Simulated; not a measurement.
# States layer by layer in Ca/Pt(100)

The density of states of Ca/Pt(100), projected onto the atoms of each layer (r²SCAN, 6 × 6 k-points in the plane). Symbols along the top name the layers, the dashed line is the Fermi level. The brightest or darkest 1 % of values share one colour.

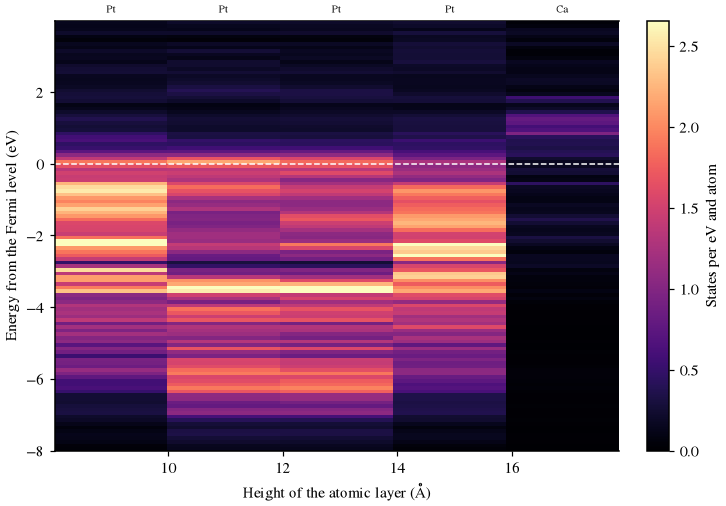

Within 1 eV of the Fermi level the Pt layer at 9.0 Å has the most states, 1.35 per eV and atom, and the Ca layer at 16.9 Å (one atom a cell, where full layers have four) the fewest, 0.31. There is one Ca atom to 30.7 Å² of surface. Ca sits on the upper face alone, in hollows; whether it would rather sit elsewhere isn't told here. The lower face is bare. Spin–orbit coupling is left out.

Unless a measurement is named, the values are calculated.

Run time: 9.6 min on 4 threads of Arm Neoverse V2, shared host (relaxation of atoms and DOS, r2SCAN, CaPt16, 17 atoms, k-mesh 6×6×1, cutoff 500 eV).
